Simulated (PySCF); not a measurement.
## Electronic structure of C₃H₉NOSi₂ in real space

Input

```
{"job": {"kind": "nmr", "xc": "PBE0", "basis": "pcSseg-1"}, "charge": 0, "multiplicity": 1}
N     -2.524677    -2.528466    -0.552116
C     -1.866213    -1.766276    -0.006746
C     -1.046788    -0.796442     0.639735
Si    -1.669923     0.999773     0.294929
C      0.389384    -0.848360     0.132002
O      0.912254     0.446376     0.223601
Si     2.467119     0.902576     0.058243
H     -1.080901    -0.976785     1.717140
H     -1.089846     1.889604     1.292984
H     -1.354284     1.356763    -1.082661
H     -3.125053     0.947280     0.471528
H      1.004589    -1.549346     0.709051
H      0.406532    -1.172916    -0.916498
H      2.959966     0.594079    -1.287025
H      2.312881     2.320884     0.329741
H      3.297360     0.190201     1.034612
```

Launched as:

```sh
OMP_NUM_THREADS=1 python probes_run.py task.json out
```

Geometry: GFN2-xTB.

Theory: PBE0/pcSseg-1, SCF density, gas phase, non-relativistic in PySCF 2.14.0.

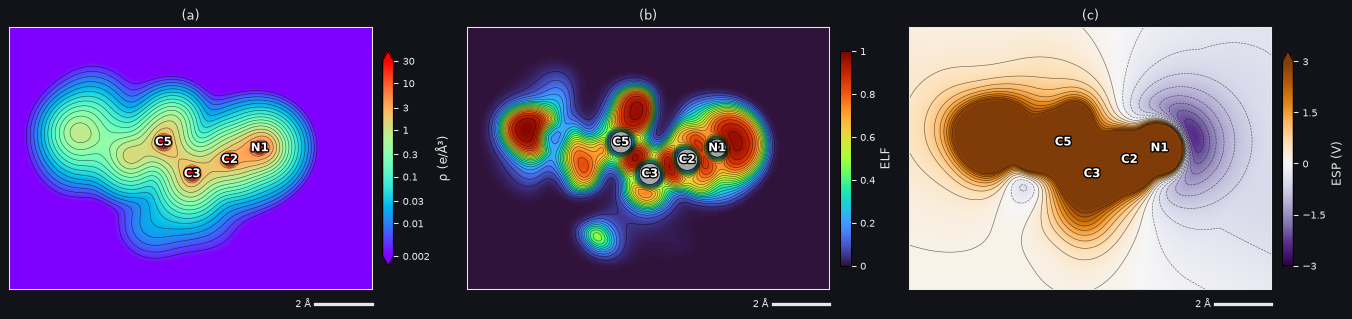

Figure 1. (a) total electron density; (b) electron localisation function; (c) molecular electrostatic potential on the plane of atoms C2, C3 and C5. Grey discs cover the atomic cores in the ELF map.

Question: What do the fields say about this system?

Answer: The section cuts through N and C sites.
C–N (1.15 Å): the density is about 3.6 e/Å³ at the midpoint; the ELF peaks at about 0.85 between the atoms: a multiple bond.
C–C (1.42 Å): the density is about 1.9 e/Å³ at the midpoint; the ELF peaks at about 0.95 between the atoms (a covalent bond).
C–C (1.52 Å): ρ is about 1.7 e/Å³ halfway; the ELF peaks at about 0.95 between the atoms: a shared electron pair.
The ELF also peaks beside O6 and N1, away from the bonds: lone-pair regions.
In this plane, outside the dense part of the molecule, the potential is most negative (−2.4 V) near N1.

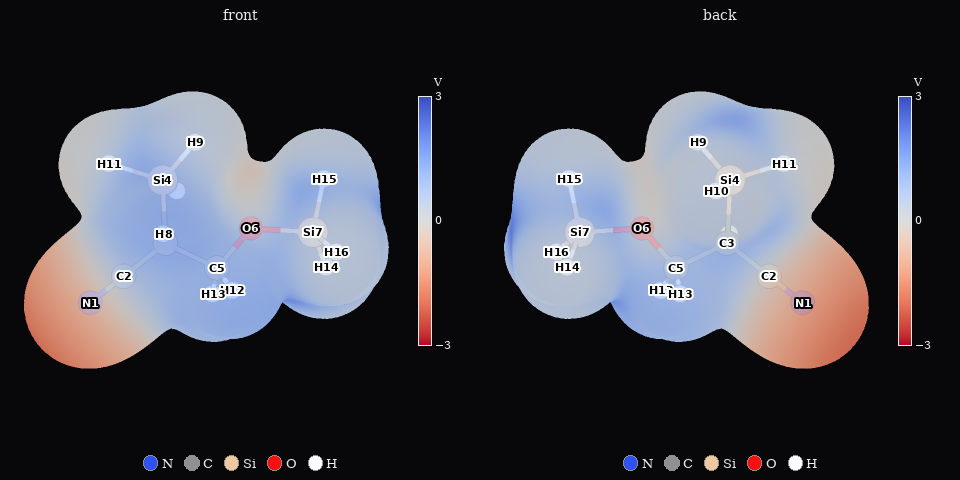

Figure 2. The molecular electrostatic potential painted on the density surface at 0.002 e/bohr³, seen from the front and from behind; the colour scale runs from red (negative) to blue (positive).

Question: Where is the surface potential most negative and most positive?

Answer: The most negative region (about −1.9 V) lies over N1, the most positive (about +2.0 V) over Si7. N1 is a likely acceptor of a hydrogen bond.

Question: How polar is the molecule by this calculation?

Answer: Its dipole moment is 4.39 D.

Timing: the PBE0/pcSseg-1 NMR shielding run behind this (16 atoms in its input) took 79 s of wall time on one thread of Intel Xeon at 2.5 GHz, with a peak memory of 0.81 GiB. The host was shared with other jobs, which can slow a run.
